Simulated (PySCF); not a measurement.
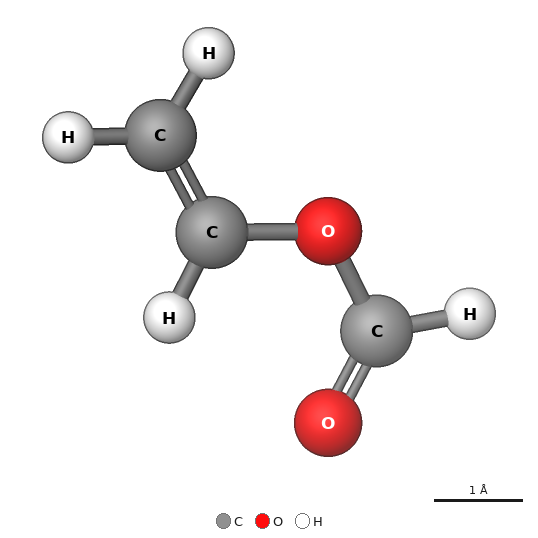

Ball-and-stick drawing of a structure. Multiple sticks mark multiple bonds (one Kekulé form).

The computed structure is the end point of a PBE0-D3(BJ)/def2-SVP optimisation. No frequency run is at hand to confirm it as a minimum.

Describe the molecule.

It has 9 atoms: 3 carbon, 4 hydrogen and 2 oxygen (C₃H₄O₂). SMILES: `C=COC=O`. It has no ring. Among its groups: ester, alkene. This geometry has Cs symmetry. All atoms lie on one plane. Coordination: 3 C trigonal planar; 1 O bent.

More results for the same structure follow; atom numbers are the same in all pictures, views and colours differ.

**Geometry**

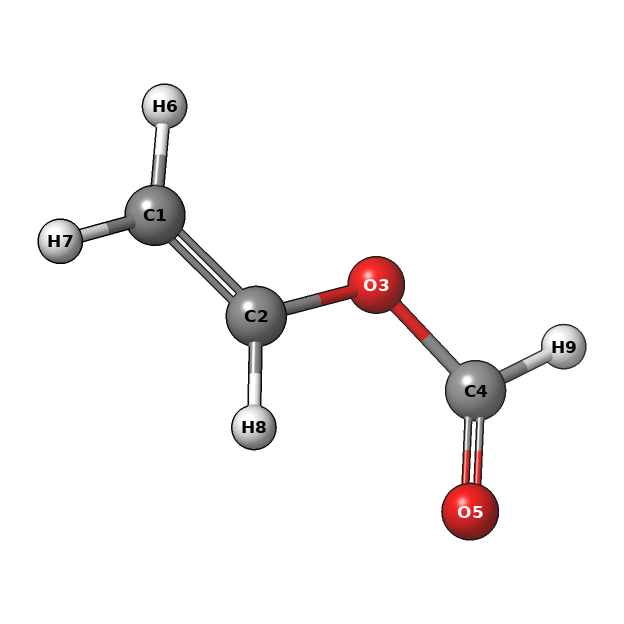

No frequency run is at hand to confirm it as a minimum.

Which atoms are bonded, and how long are the bonds?

```csv
bond,length (Å),order
C1–C2,1.328,double
C1–H6,1.092,single
C1–H7,1.090,single
C2–O3,1.373,single
C2–H8,1.093,single
O3–C4,1.345,single
C4–O5,1.194,double
C4–H9,1.108,single
```

**Dipole moment**

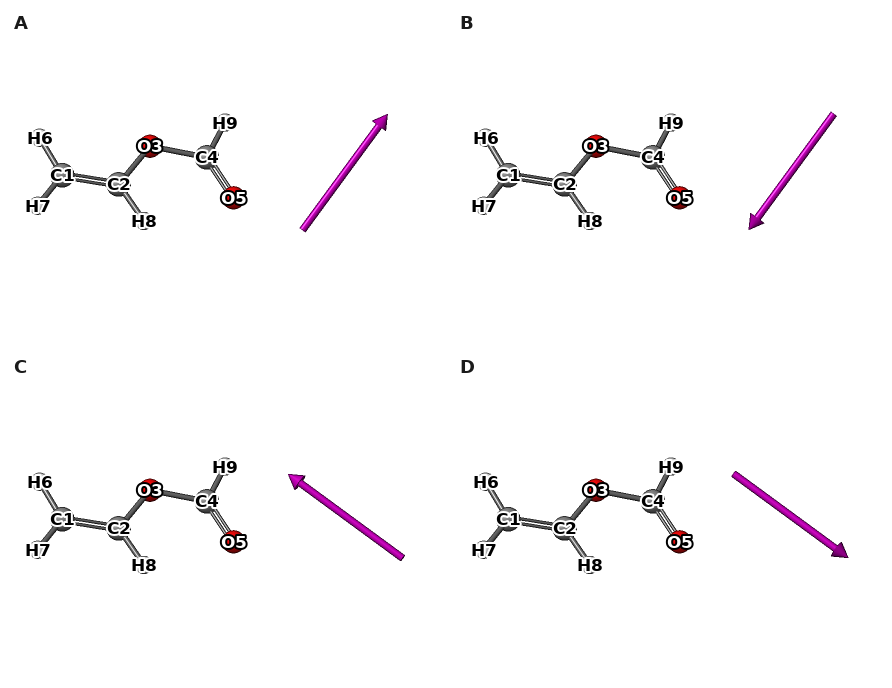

The same molecule four times, each with an arrow. No frequency run is at hand to confirm it as a minimum. Level of theory: B3LYP/def2-TZVP, gas phase (PySCF 2.14.0).

Question: Which arrow points along the dipole moment, from the negative to the positive end?

Answer: C. The dipole moment is 1.63 D; it points from the side of O5 to the side of H6 (the outermost atoms at the two ends).

**Quadrupole coupling**

No frequency run is at hand to confirm it as a minimum. Electric field gradients from the ground-state density, B3LYP/aug-cc-pVTZ-J (PySCF 2.14.0), non-relativistic apart from any core potentials.

Give the largest field-gradient component, the quadrupole coupling constant and the asymmetry for 17O at O3 (Q = −25.6 mb), 17O at O5 (Q = −25.6 mb).

```csv
atom,V_zz (a.u.),e²qQ/h (MHz),η
O3,1.516,−9.12,0.13
O5,−1.564,9.41,0.33
```

**Spin–spin coupling**

No frequency run is at hand to confirm it as a minimum. Properties computed with B3LYP/cc-pVTZ indirect spin-spin coupling, non-relativistic, gas phase (PySCF 2.14.0). Isotopes: 13C, 1H, 17O.

Give the spin–spin coupling constants of these pairs, with the number of bonds between them: C1/H7, C1/C2, C1/H6, C2/O3, C4/H9, C4/O5, C1/H8, O3/H8, O3/H7, H6/H8, H7/H8.

```csv
pair,bonds apart,J (Hz)
"C1, H7",1,158.7
"C1, C2",1,104.4
"C1, H6",1,152.4
"C2, O3",1,25.3
"C4, H9",1,217.8
"C4, O5",1,11.3
"C1, H8",2,9.7
"O3, H8",2,−0.8
"O3, H7",3,−10.6
"H6, H8",3,12.9
"H7, H8",3,5.9
```

Wall-clock times with 9 atoms in the input: B3LYP/def2-TZVP indirect spin-spin coupling, 13 s; PBE0-D3(BJ)/def2-SVP geometry optimisation, 15 s; B3LYP/cc-pVTZ indirect spin-spin coupling, 16 s; B3LYP/aug-cc-pVTZ-J indirect spin-spin coupling, 31 s. They ran on one thread (processor not recorded). The times give a sense of scale, and aren't a controlled comparison.
